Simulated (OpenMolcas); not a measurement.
**Run report: SiNH$_{3}$O, excited-state calculation (part 4 of 4)**

The same run, continued: SiNH$_{3}$O, SMILES N[Si]O; CASSCF/ANO-RCC-VDZP, DKH2 (OpenMolcas 26.06). The geometry comes from this level: GFN2-xTB.

Geometry of the input (Å):
```
N  -0.7739  0.1238  -0.5175
Si 0.6498  -0.8336  -0.6074
O  1.4581  -0.3991  0.7346
H  -1.4983  0.0841  -1.2128
H  -0.9942  0.7876  0.2158
H  1.1585  0.2372  1.3873
```

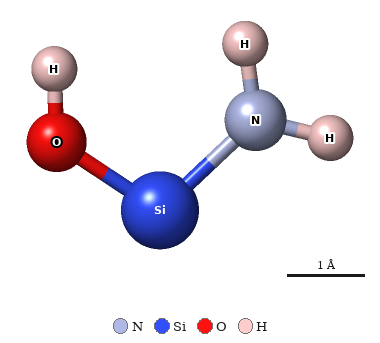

The structure (ball-and-stick view, seen on its broad side).

## What the program printed, continued
```
      Charge (e):
                      =   -0.0000
      Dipole Moment (debye):
      Origin of the operator (angstrom)=    0.4807   -0.4403   -0.1983
                   X= -2.1003E+00               Y=  1.3347E+00               Z=  4.3272E-02           Total=  2.4888E+00
      Quadrupole Moment (debye*angstrom):
      Origin of the operator (angstrom)=    0.4807   -0.4403   -0.1983
                  XX= -2.5410E+01              XY= -2.7290E+00              XZ=  7.6678E-01              YY= -2.5504E+01
                  YZ=  4.7835E+00              ZZ= -2.3062E+01
      In traceless form (debye*angstrom)
                  XX= -1.1276E+00              XY= -4.0936E+00              XZ=  1.1502E+00              YY= -1.2675E+00
                  YZ=  7.1753E+00              ZZ=  2.3950E+00
--

      LoProp population analysis for root number:  2
      -----------------------------------------------

++    LoProp analysis:
      ----------------

++    Static properties:
      ------------------

      LoProp Charges per center

                   N1       SI2      O3       H4       H5       H6
      Nuclear      7.0000  14.0000   8.0000   1.0000   1.0000   1.0000
      Electronic  -7.7390 -13.3679  -8.7406  -0.7573  -0.7380  -0.6572

      Total       -0.7390   0.6321  -0.7406   0.2427   0.2620   0.3428
--

      Natural Bond Order analysis for root number:  2

++    Natural Bond Order analysis
      ---------------------------
      Based on LoProp computed density
      -------------------------------------------------------------------------------------
      Atom A       Atom B       Bond Order
      -------------------------------------------------------------------------------------
      NBO located      1.002 non-bonded electrons on atom N1
      NBO located      0.904 non-bonded electrons on atom N1
      NBO located      0.994 non-bonded electrons on atom SI2
      NBO located      1.000 non-bonded electrons on atom SI2
      NBO located      0.999 non-bonded electrons on atom SI2
      NBO located      0.998 non-bonded electrons on atom SI2
      NBO located      0.999 non-bonded electrons on atom SI2
      NBO located      0.999 non-bonded electrons on atom O3
      The remaining    9.670 electrons are to be considered as diffuse
--

--

      Von Neumann Entropy (Root   3) =  1.13348

      Mulliken population analysis for root number:  3
      -----------------------------------------------

++    Molecular charges:
      ------------------

      Mulliken charges per centre
      ---------------------------

                N1      SI2     O3      H4      H5      H6
      Total    7.0840 12.7262  8.2408  1.1092  1.3250  1.5148

      N-E     -0.0840  1.2738 -0.2408 -0.1092 -0.3250 -0.5148

      Total electronic charge=   32.000000

      Total            charge=   -0.000000
--

      Expectation values of various properties for root number:  3
      -----------------------------------------------------------

++    Molecular properties:
      ---------------------

      Charge (e):
                      =   -0.0000
      Dipole Moment (debye):
      Origin of the operator (angstrom)=    0.4807   -0.4403   -0.1983
                   X=  8.1261E-01               Y= -4.7599E+00               Z= -6.0579E+00           Total=  7.7469E+00
      Quadrupole Moment (debye*angstrom):
      Origin of the operator (angstrom)=    0.4807   -0.4403   -0.1983
                  XX= -3.5251E+01              XY=  9.7673E-01              XZ= -9.8183E-01              YY= -3.3930E+01
                  YZ= -9.9671E-01              ZZ= -3.4965E+01
      In traceless form (debye*angstrom)
                  XX= -8.0333E-01              XY=  1.4651E+00              XZ= -1.4727E+00              YY=  1.1777E+00
                  YZ= -1.4951E+00              ZZ= -3.7442E-01
--

      LoProp population analysis for root number:  3
      -----------------------------------------------

++    LoProp analysis:
      ----------------

++    Static properties:
      ------------------

      LoProp Charges per center

                   N1       SI2      O3       H4       H5       H6
      Nuclear      7.0000  14.0000   8.0000   1.0000   1.0000   1.0000
      Electronic  -7.7004 -12.8089  -8.7271  -0.8575  -0.9707  -0.9354

      Total       -0.7004   1.1911  -0.7271   0.1425   0.0293   0.0646
--

      Natural Bond Order analysis for root number:  3

++    Natural Bond Order analysis
      ---------------------------
      Based on LoProp computed density
      -------------------------------------------------------------------------------------
      Atom A       Atom B       Bond Order
      -------------------------------------------------------------------------------------
      NBO located      0.996 non-bonded electrons on atom N1
      NBO located      0.981 non-bonded electrons on atom SI2
      NBO located      1.000 non-bonded electrons on atom SI2
      NBO located      0.999 non-bonded electrons on atom SI2
      NBO located      0.999 non-bonded electrons on atom SI2
      NBO located      0.998 non-bonded electrons on atom SI2
      NBO located      0.997 non-bonded electrons on atom O3
      NBO located      1.010 non-bonded electrons on atom O3
      The remaining    8.827 electrons are to be considered as diffuse
--

--

      Average orbitals are written to the RASORB file
      Natural orbitals for root   1 are written to the RASORB.1 file
      Natural orbitals for root   2 are written to the RASORB.2 file
      Natural orbitals for root   3 are written to the RASORB.3 file
      Spin density orbitals for root   1 are written to the SPDORB.1 file
      Spin density orbitals for root   2 are written to the SPDORB.2 file
      Spin density orbitals for root   3 are written to the SPDORB.3 file

--- Stop Module: rasscf /rc=_RC_ALL_IS_WELL_ ---
           step2.RasOrb.3 step2.rasscf.h5 step2.SpdOrb.1 step2.SpdOrb.2 step2.SpdOrb.3 xmldump
--- Module rasscf spent 2 seconds ---

.##################.
.# Happy landing! #.
.##################.

    Timing: Wall=8.81 User=7.84 System=0.92
```

## Results in brief

- outcome: converged
- total energy: −420.799210 hartree
- CASSCF energy: −420.799210 hartree
- basis functions: 61
- hardware: 1 thread of Intel Xeon (Granite Rapids), 16 GiB of memory available, shared host
- wall time: 9 s
- peak memory: 0.38 GiB

## Notes

Also noted for this run: an active orbital turned away from the chosen space.
